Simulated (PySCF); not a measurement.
C$_{3}$H$_{5}$F$_{2}$Si (SMILES FC/C(F)=C/[SiH2]) (doublet)

Input file:

```
{"job": {"kind": "epr", "basis": "pcH-1"}, "charge": 0, "multiplicity": 2}
F     -2.137452     1.326057    -0.472464
C     -1.889973     0.017305    -0.095770
C     -0.438853    -0.305815    -0.205222
F     -0.182526    -1.379092    -1.013338
C      0.595338     0.346762     0.370639
Si     2.350295    -0.067420     0.126075
H     -2.260865    -0.067924     0.933847
H     -2.472823    -0.623517    -0.763713
H      0.329780     1.186991     0.996267
H      2.770716    -1.160567    -0.719891
H      3.341786     0.729889     0.817604
```

Command:

```sh
OMP_NUM_THREADS=1 python probes_run.py task.json out
```

Geometry: GFN2-xTB.

Computed with PySCF 2.14.0, density-fitted response routines, UKS B3LYP, pcH-1 on C F H Si, non-relativistic, mean-field spin-orbit, GIAO.

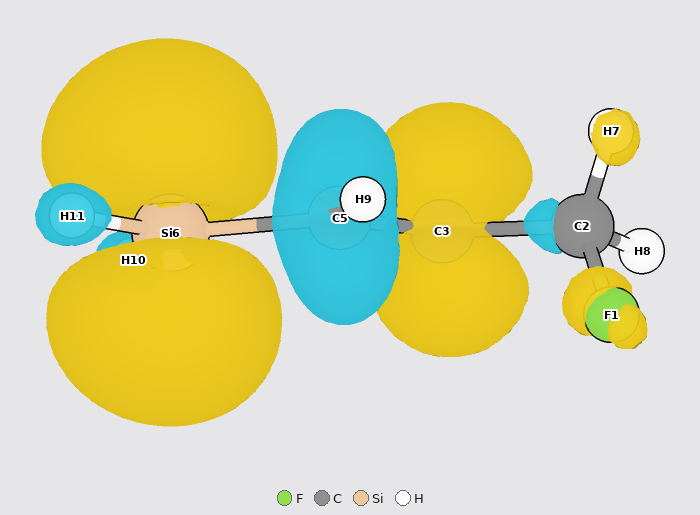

Figure 1. Isosurfaces of the spin density (α minus β) at +0.015 (yellow) and −0.015 e/Å³ (cyan), seen from one side.

Question: Describe the spin distribution.

Answer: The unpaired spin (1 electron) lies mostly on Si6 (about 0.7) and C3 (about 0.2), in electrons by Hirshfeld's partition.

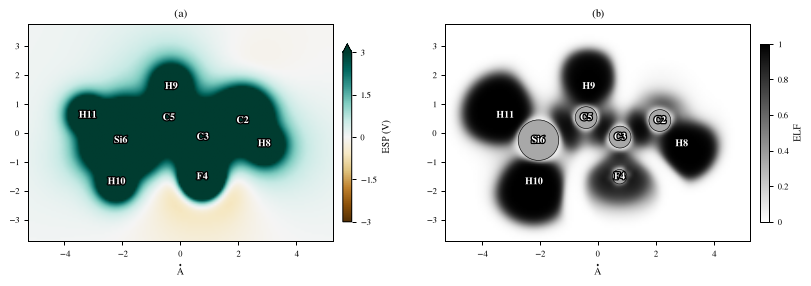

Figure 2. (a) electrostatic potential; (b) electron localisation function on the plane of atoms C5, Si6 and H11. Grey discs cover the atomic cores in the ELF map.

Question: Read the bonding off the picture.

Answer: Atoms in the plane: C, F, Si and H. C–C (1.35 Å): the ELF peaks at about 0.95 between the atoms: localised, covalent bonding. C–F (1.37 Å): the ELF peaks at about 0.85 between the atoms (a shared but strongly polarised pair). C–Si (1.82 Å): the ELF peaks at about 0.95 between the atoms, as expected for a covalent bond. C–H (1.08 Å): the ELF climbs to about 1 towards the hydrogen, as it does in any bond to H (a covalent bond by its length). C–C (1.49 Å): the ELF peaks at about 0.95 between the atoms; a covalent bond. The ELF also peaks beside F4, away from the bonds: non-bonding electrons, paired or unpaired. In this plane, outside the dense part of the molecule, the potential is most negative (−0.6 V) near F4.

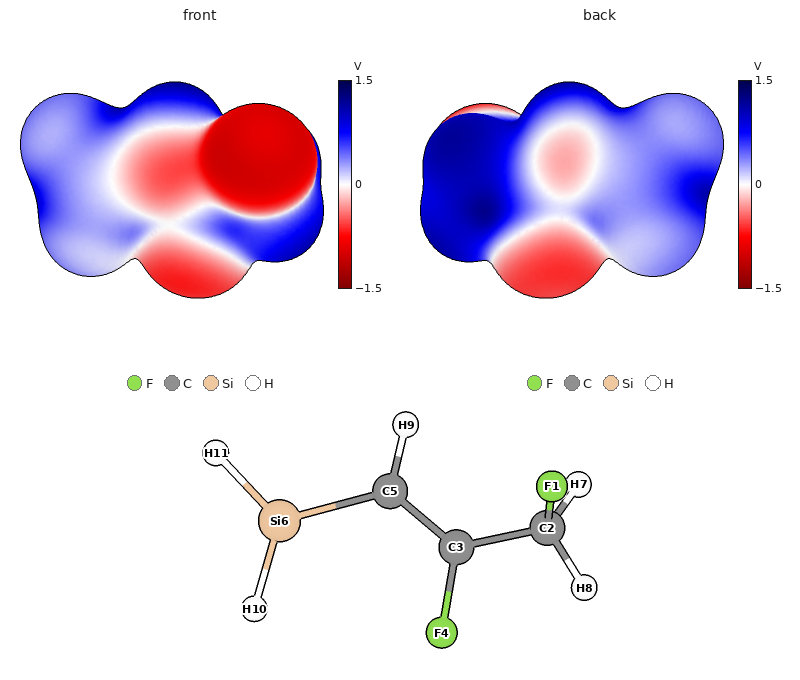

Figure 3. The molecular electrostatic potential painted on the density surface at 0.002 e/bohr³, seen from the front and from behind; the colour scale runs from red (negative) to blue (positive). The bare structure is drawn below in the same view.

Question: Describe the electrostatic potential map.

Answer: The most negative region (about −1.0 V, or −23 kcal/mol for a unit charge) lies over F1, the most positive (about +1.2 V, or +28 kcal/mol for a unit charge) over C2, H7 and H9.

Timing: the PySCF run behind this (11 atoms in its input) took 53 s of wall time on one thread of Intel Xeon Platinum 8259CL, with a peak memory of 0.71 GiB. The host was shared with other jobs, which can slow a run.
